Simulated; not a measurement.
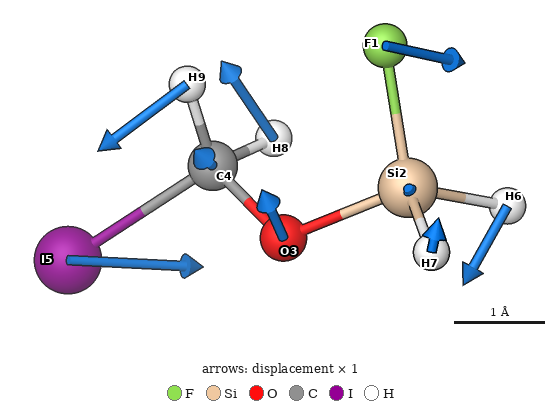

This is a relaxation of CH$_{4}$FIOSi (coarse preliminary run). The starting structure is drawn; blue arrows show the displacements, at their true length. The two geometries are superimposed by the best rigid fit.

A ball-and-stick model, seen from a free direction.

The start comes from a force field.

Theory: RKS PBE-D4/def2-SVP.

Input file:
```yaml
crystal:
  periodic: [false, false, false]
  atoms:
    - {symbol: F, position_ang: [-1.406400, -1.274700, 0.687000]}
    - {symbol: Si, position_ang: [-0.999200, 0.281600, 0.928200]}
    - {symbol: O, position_ang: [0.515200, 0.449400, 0.327500]}
    - {symbol: C, position_ang: [0.948000, -0.253900, -0.845300]}
    - {symbol: I, position_ang: [2.868100, 0.271400, -1.381700]}
    - {symbol: H, position_ang: [-1.900000, 1.204400, 0.178900]}
    - {symbol: H, position_ang: [-0.999900, 0.584700, 2.384000]}
    - {symbol: H, position_ang: [0.235400, 0.020400, -1.668900]}
    - {symbol: H, position_ang: [0.827300, -1.329600, -0.626700]}
basis:
  gaussian: {orbitals: def2-SVP}
hamiltonian: {xc: pbe, dispersion: d4}
relax: {f_tol: 0.03, max_steps: 200}
```

Launched with:
```bash
dft run in.yaml --threads 4 --pin off --events-out ev --progress --plain --max-ram 10444MiB
```

> Describe the change and its energy.

I5 moves most after the best rigid fit: 1.69 Å. Largest moves by element: I 1.69 Å, H 1.31 Å, F 1.24 Å, O 0.78 Å, C 0.44 Å, Si 0.13 Å. Among the contacts that change: C4–I5 2.062 → 2.245 Å, O3–C4 1.434 → 1.372 Å, Si2–O3 1.638 → 1.687 Å, C4–H8 1.123 → 1.108 Å. Among the angles between lasting bonds that change: I5–C4–H9 113.7° → 103.1°, O3–C4–H8 106.8° → 114.0°, I5–C4–H8 109.7° → 102.7°. Among other motions, groups turn about O3–C4 by about 110°. The energy falls by 42.4 kJ/mol in 30 accepted moves (31 points after the start). The largest force component goes from 2.7 to 0.0098 eV/Å. The line search rejected the trial step at point 22 of the run, counted from 0. The forces were under the threshold at step 27 (counted from 0), but the run went on from there. The run took 38 s on 4 threads of Intel Xeon @ 2.80GHz, with other jobs on the host.
